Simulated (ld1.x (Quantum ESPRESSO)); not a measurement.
# Lutetium: generating and testing a PAW potential

Aim: build the potential from the settings below, then test how well it stands in for the atom: other configurations, scattering, ghost states and the plane-wave cutoff that it needs.

Method: ld1.x (Quantum ESPRESSO) 7.5, LDA (PW92), scalar-relativistic.

## 1. Starting point

Typed settings, in words:

```
element                 : lutetium (Lu, Z = 71)
type                    : PAW
frozen core             : [Kr] 4d10
valence charge          : 25
reference configuration : 4f14 5s2 5p6 5d1 6s1.5 6p0 (charge +0.5)
partial waves           : 5s (bound): rcut 1.50, rcutus 1.75 bohr; 6s (bound): rcut 1.50, rcutus 1.75 bohr; 5p (bound): rcut 2.10, rcutus 2.20 bohr; 6p (bound, empty): rcut 2.10, rcutus 2.20 bohr; 5d (bound): rcut 2.80, rcutus 3.00 bohr; 5d channel at 2.1 Ry: rcut 2.80, rcutus 3.00 bohr; 4f (bound): rcut 1.00, rcutus 1.25 bohr; 4f channel at 0.8 Ry: rcut 1.00, rcutus 1.25 bohr
local potential         : all-electron potential smoothed inside 1.85 bohr (lloc = -1)
core correction         : Bessel-smoothed model core inside 0.55 bohr
augmentation charge     : BESSEL, radius 0.90 bohr
```

An earlier all-electron run gives the scale for the radii.

All-electron outer shells of the reference configuration (LDA (PW92), scalar-relativistic, ld1.x):

```json
{"shell": "4p", "level (eV)": "-360.70", "outermost node (bohr)": "0.25", "outermost maximum (bohr)": "0.47"}
{"shell": "4d", "level (eV)": "-194.94", "outermost node (bohr)": "0.23", "outermost maximum (bohr)": "0.48"}
{"shell": "5s", "level (eV)": "-64.43", "outermost node (bohr)": "0.57", "outermost maximum (bohr)": "1.04"}
{"shell": "5p", "level (eV)": "-35.02", "outermost node (bohr)": "0.61", "outermost maximum (bohr)": "1.19"}
{"shell": "4f", "level (eV)": "-13.04", "outermost node (bohr)": "–", "outermost maximum (bohr)": "0.47"}
{"shell": "6s", "level (eV)": "-7.54", "outermost node (bohr)": "1.41", "outermost maximum (bohr)": "2.97"}
{"shell": "5d", "level (eV)": "-4.88", "outermost node (bohr)": "0.68", "outermost maximum (bohr)": "1.82"}
{"shell": "6p", "level (eV)": "-3.67", "outermost node (bohr)": "1.72", "outermost maximum (bohr)": "4.00"}
```

## 2. Generating the potential

File Lu.in:

```
 &input
   title='Lu', zed=71., rel=1, dft='PW', iswitch=3,
   config='[Xe] 4f14 5d1 6s1.5 6p0',
   nld=4, rlderiv=3.25, eminld=-7.0, emaxld=5.0, deld=0.02
 /
 &inputp
   pseudotype=3, lpaw=.true., tm=.true., lloc=-1, rcloc=1.85,
   nlcc=.true., new_core_ps=.true., rcore=0.55,
   which_augfun='BESSEL', rmatch_augfun=0.90,
   file_pseudopw='Lu.UPF', file_wfcaegen='ae.wfc', file_wfcncgen='nc.wfc', file_beta='beta', file_chi='chi', file_wfcusgen='us.wfc'
 /
8
5S  1  0   2.00   0.00  1.50  1.75  0.0
6S  2  0   1.50   0.00  1.50  1.75  0.0
5P  2  1   6.00   0.00  2.10  2.20  0.0
6P  3  1   0.00   0.00  2.10  2.20  0.0
5D  3  2   1.00   0.00  2.80  3.00  0.0
5D  3  2   0.00   2.10  2.80  3.00  0.0
4F  4  3  14.00   0.00  1.00  1.25  0.0
4F  4  3   0.00   0.80  1.00  1.25  0.0
 &test
   configts(1)='4f14 5s2 5p6 5d1 6s1.5 6p0'
 /
```

On the command line:

```console
$ ld1.x < Lu.in > Lu.out
```

The output, Lu.out (without the banner and most projector matrices):

```text
     Program LD1 v.7.5
     --------------------------- All-electron run ----------------------------

     Lu
     scalar relativistic calculation

     atomic number is 71.00
     dft =PW   lsd =0 sic =0 latt =0  beta=0.20 tr2=1.0E-14
     Exchange-correlation= PW
                           (   1   4   0   0   0   0   0)
     mesh =1271 r(mesh) = 100.71756 a.u. xmin = -7.00 dx = 0.01250
     1 Ry =  13.60569312 eV, c = 137.03599908

     n l     nl                  e(Ry)          e(Ha)          e(eV)
     1 0     1S 1( 2.00)     -4644.7258     -2322.3629    -63194.7143
     2 0     2S 1( 2.00)      -790.9218      -395.4609    -10761.0392
     2 1     2P 1( 6.00)      -696.0874      -348.0437     -9470.7518
     3 0     3S 1( 2.00)      -179.3820       -89.6910     -2440.6160
     3 1     3P 1( 6.00)      -150.9283       -75.4642     -2053.4848
     4 0     4S 1( 2.00)       -35.8516       -17.9258      -487.7856
     4 1     4P 1( 6.00)       -26.5106       -13.2553      -360.6953
     3 2     3D 1(10.00)      -116.7124       -58.3562     -1587.9532
     5 0     5S 1( 2.00)        -4.7352        -2.3676       -64.4261
     5 1     5P 1( 6.00)        -2.5736        -1.2868       -35.0158
     4 2     4D 1(10.00)       -14.3276        -7.1638      -194.9370
     4 3     4F 1(14.00)        -0.9582        -0.4791       -13.0368
     5 2     5D 1( 1.00)        -0.3587        -0.1793        -4.8801
     6 0     6S 1( 1.50)        -0.5544        -0.2772        -7.5436
     6 1     6P 1( 0.00)        -0.2699        -0.1349        -3.6721

     final scf error:  1.6E-15 reached in  31 iterations

     Etot =  -29108.817058 Ry,  -14554.408529 Ha, -396045.632064 eV

     Ekin =   31803.331212 Ry,   15901.665606 Ha,  432706.364757 eV
     Encl =  -71736.249343 Ry,  -35868.124671 Ha, -976021.394349 eV
     Eh   =   11406.591929 Ry,    5703.295965 Ha,  155194.589371 eV
     Exc  =    -582.490857 Ry,    -291.245428 Ha,   -7925.191843 eV

     normalization and overlap integrals

     s(1S/1S) =  1.000000  <r> =   0.0193  <r2> =    0.0005  r(max) =   0.0121
     s(2S/2S) =  1.000000  <r> =   0.0819  <r2> =    0.0079  r(max) =   0.0698
     s(2P/2P) =  1.000000  <r> =   0.0729  <r2> =    0.0065  r(max) =   0.0564
     s(3S/3S) =  1.000000  <r> =   0.2128  <r2> =    0.0518  r(max) =   0.1969
     s(3P/3P) =  1.000000  <r> =   0.2125  <r2> =    0.0523  r(max) =   0.1944
     s(4S/4S) =  1.000000  <r> =   0.4782  <r2> =    0.2583  r(max) =   0.4437
     s(4P/4P) =  1.000000  <r> =   0.5081  <r2> =    0.2939  r(max) =   0.4664
     s(3D/3D) =  1.000000  <r> =   0.1925  <r2> =    0.0435  r(max) =   0.1572
     s(5S/5S) =  1.000000  <r> =   1.1707  <r2> =    1.5448  r(max) =   1.0380
     s(5P/5P) =  1.000000  <r> =   1.3951  <r2> =    2.2202  r(max) =   1.1910
     s(4D/4D) =  1.000000  <r> =   0.5478  <r2> =    0.3485  r(max) =   0.4782
     s(4F/4F) =  1.000000  <r> =   0.7243  <r2> =    0.6998  r(max) =   0.4664
     s(5D/5D) =  1.000000  <r> =   2.6432  <r2> =    8.6254  r(max) =   1.8218
     s(6S/6S) =  1.000000  <r> =   3.4566  <r2> =   13.5319  r(max) =   2.9663
     s(6P/6P) =  1.000000  <r> =   4.7009  <r2> =   25.1465  r(max) =   4.0041

     ------------------------ End of All-electron run ------------------------

     --------------------- Generating PAW atomic setup --------------------

      Generating local potential from pseudized AE potential:
      Matching radius rcloc =   1.8500

      Local pseudo, rcloc= 1.845 Estimated cut-off energy=     7.22 Ry

      Computing core charge for nlcc:

       r > 0.56 : true rho core
      Core charge pseudized with two Bessel functions
      Integrated core pseudo-charge :  25.19
      Wfc-us  5S rcutus= 1.755  Estimated cut-off energy=    17.54 Ry
      Wfc-us  6S rcutus= 1.755  Estimated cut-off energy=    34.62 Ry
      Wfc-us  5P rcutus= 2.197  Estimated cut-off energy=    17.62 Ry
      Wfc-us  6P rcutus= 2.197  Estimated cut-off energy=    32.61 Ry
      Wfc-us  5D rcutus= 2.966  Estimated cut-off energy=    13.05 Ry
      Wfc-us  5D rcutus= 2.966  Estimated cut-off energy=    12.32 Ry
      Wfc-us  4F rcutus= 1.237  Estimated cut-off energy=   104.50 Ry
      Wfc-us  4F rcutus= 1.237  Estimated cut-off energy=   166.28 Ry

     Required augmentation: BESSEL   radius:    0.900000
     Suggested rho cutoff for augmentation: 188.90 Ry

     Estimated PAW energy =-1062.130779 Ryd

     The PAW screened D coefficients
     6.72947     2.70282     0.00000     0.00000     0.00000     0.00000
     0.00000     0.00000
     2.70282     1.00418     0.00000     0.00000     0.00000     0.00000
     0.00000     0.00000
     0.00000     0.00000    -0.07047     0.62306     0.00000     0.00000
     0.00000     0.00000
     0.00000     0.00000     0.62306     0.24029     0.00000     0.00000
     0.00000     0.00000
     0.00000     0.00000     0.00000     0.00000    -0.11993     0.00607
     0.00000     0.00000
     0.00000     0.00000     0.00000     0.00000     0.00607     0.33935
     0.00000     0.00000
     0.00000     0.00000     0.00000     0.00000     0.00000     0.00000
    -4.56899    -3.14372
     0.00000     0.00000     0.00000     0.00000     0.00000     0.00000
    -3.14372    -3.52281

     The PAW descreened D coefficients (US)
    -5.78754    -2.36616     0.00000     0.00000     0.00000     0.00000
     0.00000     0.00000
    -2.36616    -1.05716     0.00000     0.00000     0.00000     0.00000
     0.00000     0.00000
     0.00000     0.00000     3.47591    -2.72020     0.00000     0.00000
     0.00000     0.00000
     0.00000     0.00000    -2.72020    -2.46391     0.00000     0.00000
     0.00000     0.00000
     0.00000     0.00000     0.00000     0.00000     5.83567     6.63609
     0.00000     0.00000
     0.00000     0.00000     0.00000     0.00000     6.63609     4.33915
     0.00000     0.00000
     0.00000     0.00000     0.00000     0.00000     0.00000     0.00000
     5.08647     1.14230
     0.00000     0.00000     0.00000     0.00000     0.00000     0.00000
     1.14230    -1.90844

     ------------------- End of pseudopotential generation -------------------

     [... the all-electron block is printed once more ...]


     Computing logarithmic derivative in   3.25792
     Computing logarithmic derivative in   3.25792
     Computing the partial wave expansion
     R is outside the sphere for l=    0 j= 0.00
     R is outside the sphere for l=    0 j= 0.00
     R is outside the sphere for l=    1 j= 0.00
     R is outside the sphere for l=    1 j= 0.00
     R is outside the sphere for l=    2 j= 0.00
     R is outside the sphere for l=    2 j= 0.00
     R is outside the sphere for l=    3 j= 0.00
     R is outside the sphere for l=    3 j= 0.00

     ---------------------- Testing the pseudopotential ----------------------

     Lu
     scalar relativistic calculation

     atomic number is 71.00   valence charge is 25.00
     dft = SLA  PW   NOGX NOGC   lsd =0 sic =0 latt =0  beta=0.20 tr2=1.0E-14
     mesh =1271 r(mesh) = 100.71756 xmin = -7.00 dx = 0.01250

     n l     nl             e AE (Ry)        e PS (Ry)    De AE-PS (Ry)
     4 3     4F   1(14.00)       -0.95819       -0.95802       -0.00016
     1 0     5S   1( 2.00)       -4.73523       -4.73521       -0.00002
     2 1     5P   1( 6.00)       -2.57361       -2.57355       -0.00007
     3 2     5D   1( 1.00)       -0.35868       -0.35862       -0.00006
     2 0     6S   1( 1.50)       -0.55445       -0.55445        0.00001
     3 1     6P   1( 0.00)       -0.26990       -0.26992        0.00002

     eps = 6.3E-15  iter =  8

     Etot =  -29108.817058 Ry,  -14554.408529 Ha, -396045.632064 eV
     Etotps = -1062.130761 Ry,    -531.065381 Ha,  -14451.025191 eV

     Ekin =     986.215636 Ry,     493.107818 Ha,   13418.147301 eV
     Encl =   -1989.584161 Ry,    -994.792080 Ha,  -27069.671536 eV
     Ehrt =     523.728988 Ry,     261.864494 Ha,    7125.695885 eV
     Ecxc =    -582.491224 Ry,    -291.245612 Ha,   -7925.196841 eV
     (Ecc =    -103.310522 Ry,     -51.655261 Ha,   -1405.611254 eV)

     ---------------------- End of pseudopotential test ----------------------
```

It took 6.8 s on 1 thread of Intel Xeon Platinum 8488C, shared host. This counts the later configuration tests of the new file too.

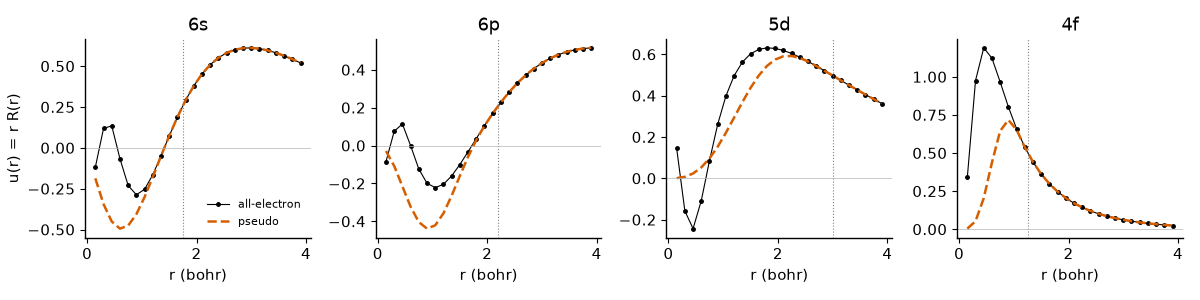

Bound waves of the atom and their pseudo partners (6s, 6p, 5d, 4f), with the matching radii dotted. The curves join 26 sampled radii, too few to resolve the innermost nodes.

(Part 1 of 2 ends here.)
